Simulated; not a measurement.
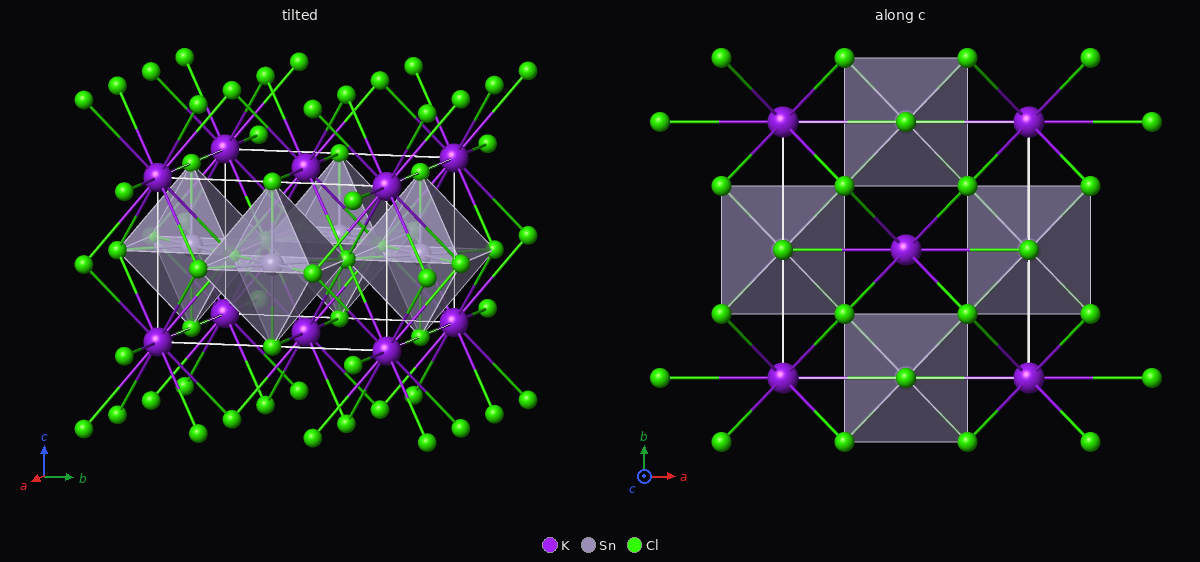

View slightly off an axis and along the c axis, drawn as a polyhedral model. The edges of the conventional unit cell are marked. Some neighbours outside the box are added.

KSnCl$_{3}$, space group Cmmm (No. 65), a = 7.678 Å, b = 7.991 Å, c = 5.540 Å, α = 90.00°, β = 90.00°, γ = 90.00°. Starting structure: a structure type filled with these elements by a generator (whether the compound takes this form wasn't checked). The cell was then strained or its atoms displaced on purpose. An electronic-structure calculation with the program was run on it.

This one geometry was computed with an electronic-structure code (DFT, plane waves, PAW) at three levels of theory: r2SCAN, PBE and HSE06. It was relaxed with r2SCAN and then strained.

Question: How does the band gap change with the level of theory?

Answer: PBE: a gap of 0.72 eV, direct; r2SCAN: a gap of 0.88 eV, direct; HSE06: a gap of 1.22 eV, direct.

Question: Collect the results in a table.

Answer:
| level | cutoff (eV) | k-mesh of the run's cell | gap (eV) | pressure (GPa) |
| --- | --- | --- | --- | --- |
| r2SCAN | 500 | 6×6×6 | 0.88 | -0.1 |
| PBE | 420 | 6×6×6 | 0.72 | 0.6 |
| HSE06 | 420 | 4×4×4 | 1.22 | 0.4 |

Gaps are taken on the k-mesh, the band path or extra points of each run.

Wall-clock times with 5 atoms in the input: PBE single point, 8.5 s; r2SCAN single point, 21 s; HSE06 single point, 3.2 min. They ran on 2 threads (processor not recorded). Each time covers all that its run computed. The program was a development build.
